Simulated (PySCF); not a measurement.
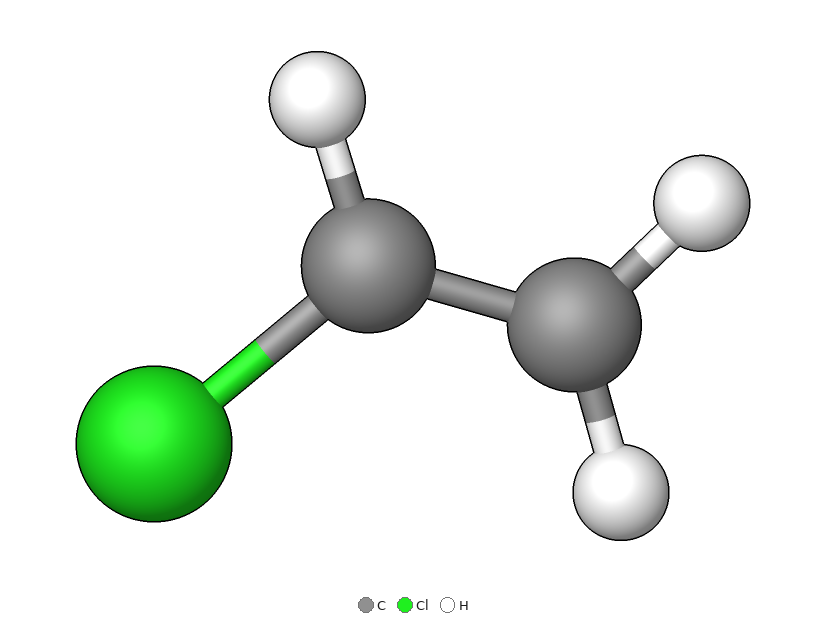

(Drawn from a calculation with PySCF.)

Ball-and-stick drawing of a structure.

> Give the formula.

C₂H₃Cl, 6 atoms: 2 carbon, 3 hydrogen and 1 chlorine.

> Name functional groups in it.

Among them: alkene, C–Cl bond.

> Which point group does it belong to?

Cs.

> How many atoms are distinct by symmetry?

6: 1 C, 1 C, 1 Cl, 1 H, 1 H, 1 H.

> Count the bonded pairs by element.

3 C–H, 1 C–C, 1 C–Cl.

Time and hardware: the PBE0-D3(BJ)/def2-SVP geometry optimisation behind this (6 atoms in its input) needed 2.8 s of wall time on one thread (processor not recorded).
